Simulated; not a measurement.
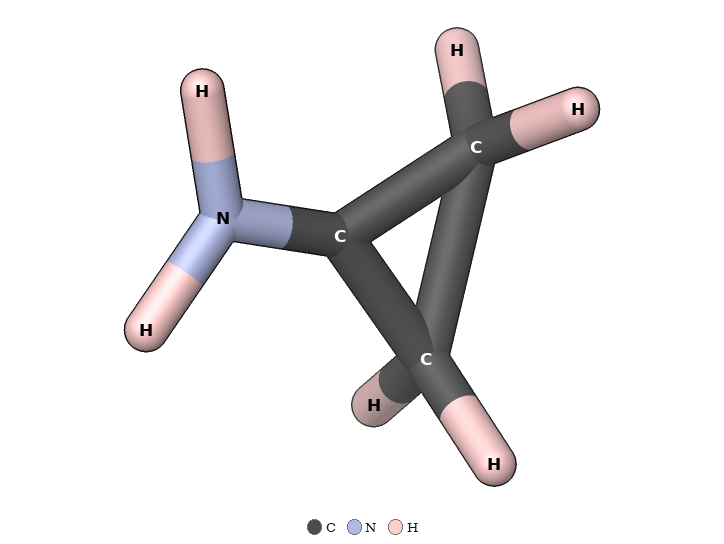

The structure as it stands in the input.

Input file:

```yaml
crystal:
  periodic: [false, false, false]
  atoms:
    - {symbol: C, position_ang: [-1.056570, -0.000473, -0.250358]}
    - {symbol: C, position_ang: [0.181980, 0.214874, 0.021126]}
    - {symbol: C, position_ang: [0.154373, -1.064879, 0.145707]}
    - {symbol: N, position_ang: [0.844293, 0.996966, 0.097923]}
    - {symbol: H, position_ang: [-1.378988, 0.096048, -1.358505]}
    - {symbol: H, position_ang: [-1.832935, 0.292350, 0.557594]}
    - {symbol: H, position_ang: [0.650972, -1.688122, -0.694684]}
    - {symbol: H, position_ang: [0.196841, -1.491913, 1.221382]}
    - {symbol: H, position_ang: [0.436553, 1.923304, -0.093678]}
    - {symbol: H, position_ang: [1.803481, 0.721845, 0.353493]}
basis:
  gaussian: {orbitals: def2-SVP}
total_charge: 1
hamiltonian: {xc: pbe, dispersion: d4}
relax: {f_tol: 0.03, max_steps: 250}
```

It was started with:

```sh
dft run in.yaml --threads 2 --pin off --events-out ev --progress --plain --max-ram 4352MiB
```

Result (its end):

```
mean field -4681.05793559 eV, -172.0257061978 hartree, gradient 9.0e-6 eV, S^2 0.000000; 1 other end points of the search recorded, 0 dependent functions left out
the calculation of the forces begins
reference -4681.05796525 eV, -172.0257072879 hartree; 15, 15 occupied and 71, 71 virtual orbitals, 994 factors
Total energy: -4681.18048445 eV, -172.0302097854 hartree
Atom 0 at    -1.127968    -0.166729    -0.250180 Å, force     0.017991     0.002270     0.003902 eV/Å
Atom 1 at     0.225517     0.266373     0.026358 Å, force    -0.004091    -0.004761    -0.000358 eV/Å
Atom 2 at     0.003411    -1.161182     0.119791 Å, force    -0.000566     0.018501    -0.001345 eV/Å
Atom 3 at     1.053892     1.244605     0.122567 Å, force     0.009895     0.010515    -0.001991 eV/Å
Atom 4 at    -1.482768    -0.123972    -1.296585 Å, force    -0.004418    -0.001964    -0.020983 eV/Å
Atom 5 at    -1.908549     0.059889     0.499496 Å, force    -0.013369     0.001479     0.016892 eV/Å
Atom 6 at     0.430328    -1.805459    -0.670983 Å, force     0.005519    -0.010917    -0.017770 eV/Å
Atom 7 at     0.004464    -1.621675     1.125087 Å, force    -0.003380    -0.007071     0.020076 eV/Å
Atom 8 at     0.758668     2.218527    -0.047821 Å, force     0.002287    -0.009379     0.002846 eV/Å
Atom 9 at     2.043004     1.089624     0.372269 Å, force    -0.009868     0.001328    -0.001269 eV/Å
Dipole moment:     0.336023     0.396679     0.038673 e Å
```

Run time: the run behind this (10 atoms in its input) took 8.5 s of wall time on 2 threads of Arm Neoverse V2. The host was shared, so the time is rough. The program was a development build.
